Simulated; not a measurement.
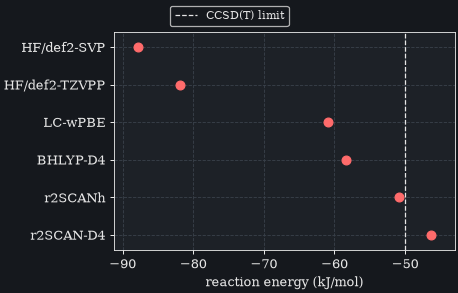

Electronic reaction energy of C₂H₆OSSi (SC1OC[SiH2]1) + H₂ ([H][H]) → C₂H₆OSi (C1OC[SiH2]1) + H₂S (S) (SMILES in brackets) at several levels (functionals in def2-TZVPP unless a basis is named), isolated molecules at PBE0-D4 triple-zeta geometries, minima by their frequencies, no zero-point or thermal terms. The line is frozen-core CCSD(T) at the basis limit (MP2 extrapolated from triple and quadruple zeta, plus CCSD(T) less MP2 in a smaller set). No dispersion term is added to LC-wPBE and r2SCANh. The distance of HF/def2-SVP to the limit includes basis error.

What do zero-point energy and temperature add?

Answer. Zero-point change 13.9 kJ/mol; at 298.15 K and 1 bar the CCSD(T) limit plus thermal terms gives an enthalpy of reaction of −38.5 and a free energy of −51.3 kJ/mol (harmonic PBE0-D4 modes, ideal gas).

Give the values.

Answer.
| level | kJ/mol | less CCSD(T) limit |
| --- | --- | --- |
| HF/def2-SVP | −87.9 | −37.8 |
| HF/def2-TZVPP | −81.9 | −31.8 |
| LC-wPBE | −60.9 | −10.9 |
| BHLYP-D4 | −58.4 | −8.4 |
| r2SCANh | −50.9 | −0.8 |
| r2SCAN-D4 | −46.3 | 3.8 |
| CCSD(T) limit | −50.0 | 0.0 |
